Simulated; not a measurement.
# C$_{2}$H$_{7}$BO: what the fields show

| atom | x (Å) | y (Å) | z (Å) |
| --- | --- | --- | --- |
| B | -0.4930 | 0.0415 | 0.5178 |
| C | 1.2502 | -0.2519 | 0.4905 |
| O | -1.2297 | -0.9531 | -0.1772 |
| C | -1.1555 | 0.2334 | -0.9277 |
| H | 0.3909 | 0.4966 | -0.2867 |
| H | -0.8026 | 0.6394 | 1.5000 |
| H | 1.8698 | 0.5529 | 0.8838 |
| H | 1.7038 | -0.6945 | -0.3994 |
| H | 1.1824 | -1.0389 | 1.2428 |
| H | -0.6631 | 0.1255 | -1.8957 |
| H | -2.0531 | 0.8488 | -0.9481 |

A transition-state structure; geometry: PBE0-D4/def2-TZVP.

Theory: RKS PBE0-D4/def2-TZVPP.

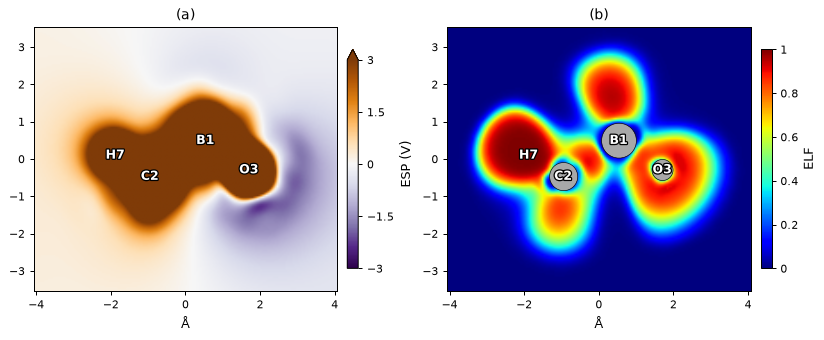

Figure 1. (a) molecular electrostatic potential; (b) electron localisation function on the plane of atoms B1, C2 and H7. Grey discs cover the atomic cores in the ELF map.

What do the fields say about this system?

Atoms in the plane: B, C, O and H.
B–O (1.42 Å): the ELF peaks at about 0.85 between the atoms; a polar covalent bond.
C–H (1.09 Å): the ELF climbs to about 1 towards the hydrogen, as it does in any bond to H (an ordinary covalent bond to hydrogen).
C–B (1.77 Å): the ELF peaks at about 0.90 between the atoms; a covalent bond.
The ELF also peaks beside O3, away from the bonds: lone-pair regions.
In this plane, outside the dense part of the molecule, the potential is most negative (−2.2 V) near O3.

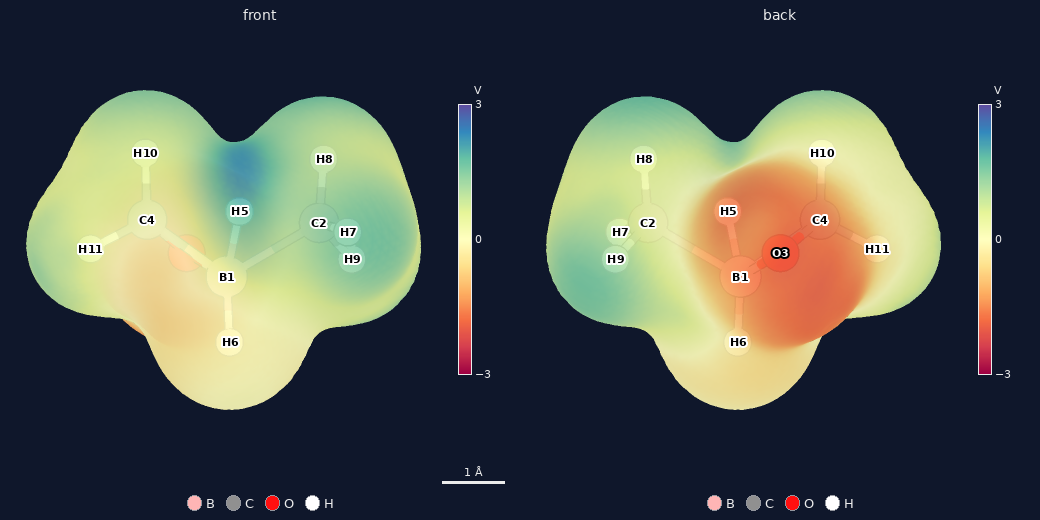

Figure 2. The molecular electrostatic potential painted on the density surface at 0.004 e/bohr³, seen from the front and from behind; the colour scale runs from red (negative) to blue (positive).

Describe the electrostatic potential map.

The most negative region (about −1.9 V) lies over O3, the most positive (about +2.2 V) over H5. O3 is a likely acceptor of a hydrogen bond.

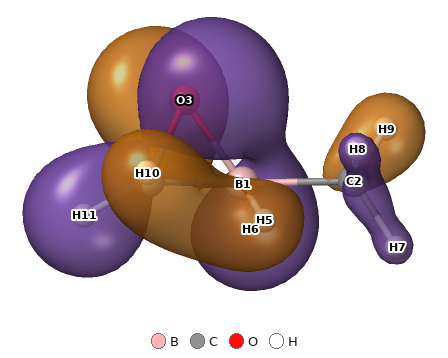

Figure 3. The HOMO−1 at ±0.08 Å⁻³ᐟ² (orange and purple are the two phases), seen from one side.

Describe this orbital and give its energy.

Its weight (Hirshfeld) is mainly on O3 (about 60 %), C4 (about 10 %) and B1 (about 10 %). Its energy is −7.85 eV.

A run of the PBE0-D4/def2-TZVPP calculation behind this (11 atoms in its input) needed 1.8 s on 4 threads of Arm Neoverse V1. The command was `dft run in.yaml --threads 4 --pin off --events-out ev --progress --plain --max-ram 9574MiB`. The host was shared, and the program was a development build.
